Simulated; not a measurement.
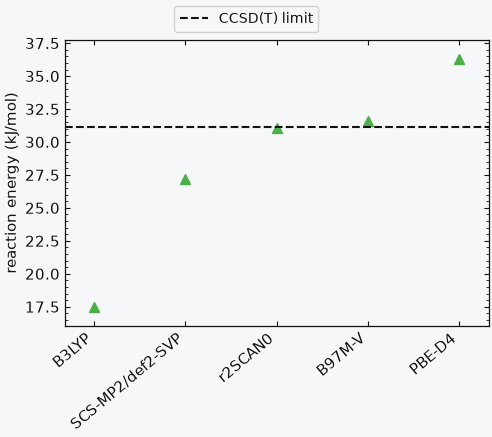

Electronic reaction energy of BNH₄S₂ (NB(S)S) + H₂ ([H][H]) → BNH₄S (NBS) + H₂S (S) (SMILES in brackets) at several levels (functionals in def2-TZVPP unless a basis is named), isolated molecules at PBE0-D4 triple-zeta geometries, minima by their frequencies, no zero-point or thermal terms. The line is frozen-core CCSD(T) at the basis limit (MP2 extrapolated from triple and quadruple zeta, plus CCSD(T) less MP2 in a smaller set). No dispersion term is added to B3LYP and r2SCAN0. The distance of SCS-MP2/def2-SVP to the limit includes basis error.

What do zero-point energy and temperature add?

Answer. Zero-point change 11.6 kJ/mol; at 298.15 K and 1 bar the CCSD(T) limit plus thermal terms gives an enthalpy of reaction of 39.5 and a free energy of 31.0 kJ/mol (harmonic PBE0-D4 modes, ideal gas).

Give the values.

Answer.
```csv
level,kJ/mol,less CCSD(T) limit
B3LYP,17.5,−13.6
SCS-MP2/def2-SVP,27.2,−3.9
r2SCAN0,31.1,0.0
B97M-V,31.6,0.5
PBE-D4,36.3,5.2
CCSD(T) limit,31.1,0.0
```
